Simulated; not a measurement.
# Energy and gradient calculation, with input and output: CH₃Cl₃Sn

The run: energy and gradient calculation of CH₃Cl₃Sn, SMILES [CH3][Sn]([Cl])([Cl])[Cl]. Method and program: HF/def2-TZVP, RHF, core potentials def2-TZVP.

The geometry comes from this level: PBE0-D4/def2-TZVP.

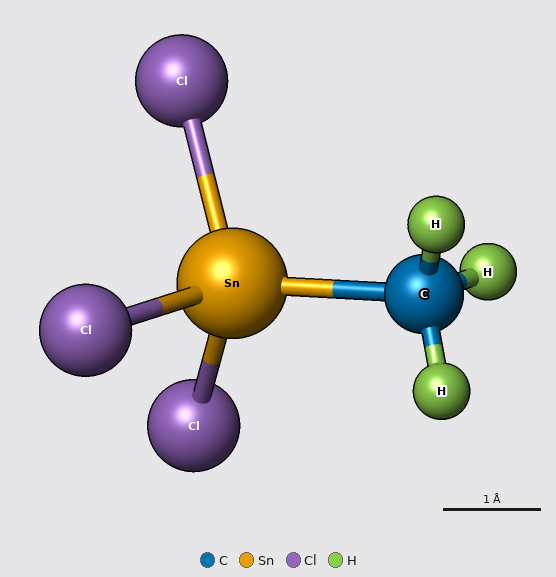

Fig. 1: The structure as given in the input (ball-and-stick view, seen at a tilt). Sticks mark near contacts. Bond lengths as drawn: Cl–Sn 2.31 Å, C–H 1.09 Å and C–Sn 2.11 Å.

## Input
```yaml
crystal:
  periodic: [false, false, false]
  atoms:
    - {symbol: C, position_ang: [-0.879670, -0.268220, 0.850050]}
    - {symbol: Sn, position_ang: [0.604650, 0.184330, -0.584230]}
    - {symbol: Cl, position_ang: [2.479290, -1.141660, -0.340330]}
    - {symbol: Cl, position_ang: [-0.153230, -0.124450, -2.743480]}
    - {symbol: Cl, position_ang: [1.315180, 2.376320, -0.434800]}
    - {symbol: H, position_ang: [-1.176480, -1.308130, 0.723210]}
    - {symbol: H, position_ang: [-0.460110, -0.110730, 1.842400]}
    - {symbol: H, position_ang: [-1.729640, 0.392540, 0.687170]}
basis:
  gaussian:
    orbitals: def2-TZVP
magnetization:
  spin_polarized: false
  initial_magnetization: 0
hamiltonian:
  xc: hf
accuracy: medium
output:
  forces: true
  orbitals: {seedname: orbitals}
```

Run on 1 thread of Intel Xeon (Granite Rapids), 16 GiB of memory available, shared host.

Launch command:
```bash
dft run run.yaml --threads 1 --pin off --max-ram 3480MiB --events-out events.jsonl --progress --plain --runs-dir runs
```

## What the program printed
```
Functional definition: HF
  name "HF"
  exchange = exact_x
  correlation = 0
1859 factors; their error is unknown
mean field evaluation 1: about -44397.0273 eV, gradient 3.0e1 eV
mean field evaluation 2: about -44398.8671 eV, gradient 1.6e1 eV
mean field evaluation 4: about -44399.4283 eV, gradient 7.2e-1 eV
mean field evaluation 8: about -44400.1750 eV, gradient 7.8e-1 eV
mean field evaluation 16: about -44397.7788 eV, gradient 3.0e1 eV
mean field -44400.17540039 eV, -1631.6763504443 hartree, gradient 1.7e-5 eV, S^2 0.000000; 0 other end points of the search recorded, 0 dependent functions left out
the calculation of the forces begins
reference -44400.17540039 eV, -1631.6763504443 hartree; 41, 41 occupied and 169, 169 virtual orbitals, 1859 factors
Total energy: -44400.17540039 eV, -1631.6763504443 hartree
Atom 0 at    -0.879670    -0.268220     0.850050 Å, force    -0.131377    -0.040214     0.127034 eV/Å
Atom 1 at     0.604650     0.184330    -0.584230 Å, force     0.091654     0.027794    -0.088812 eV/Å
Atom 2 at     2.479290    -1.141660    -0.340330 Å, force     0.004886    -0.005187     0.002431 eV/Å
Atom 3 at    -0.153230    -0.124450    -2.743480 Å, force    -0.004275    -0.001471    -0.005793 eV/Å
Atom 4 at     1.315180     2.376320    -0.434800 Å, force     0.000963     0.007199     0.002193 eV/Å
Atom 5 at    -1.176480    -1.308130     0.723210 Å, force     0.028782     0.285312     0.092853 eV/Å
Atom 6 at    -0.460110    -0.110730     1.842400 Å, force    -0.180017    -0.063246    -0.233225 eV/Å
Atom 7 at    -1.729640     0.392540     0.687170 Å, force     0.189385    -0.210188     0.103319 eV/Å
Dipole moment:    -0.514455    -0.156876     0.497200 e Å
```

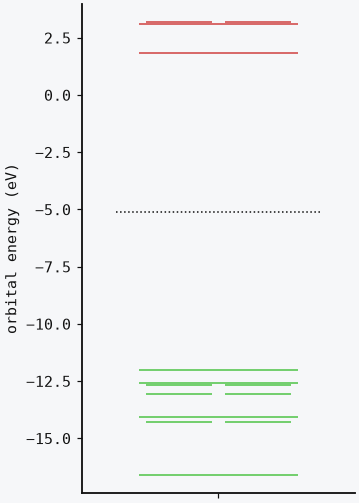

Fig. 2: Orbital energies near the frontier; the dotted line parts filled from empty levels, and levels within 0.02 eV of each other stand side by side. Highest filled −12.04 eV, lowest empty 1.82 eV, 13.86 eV apart.

## Key numbers

| quantity | value |
| --- | --- |
| outcome | converged |
| total energy | −1631.676350 hartree |
| basis functions | 210 |
| largest force | 0.301 eV/Å |
| SCF solution under orbital rotations | stable |
| HOMO | −12.04 eV |
| LUMO | 1.82 eV |
| dipole moment | 3.52 D |
| wall time | 8.4 s |
| peak memory | 0.75 GiB |
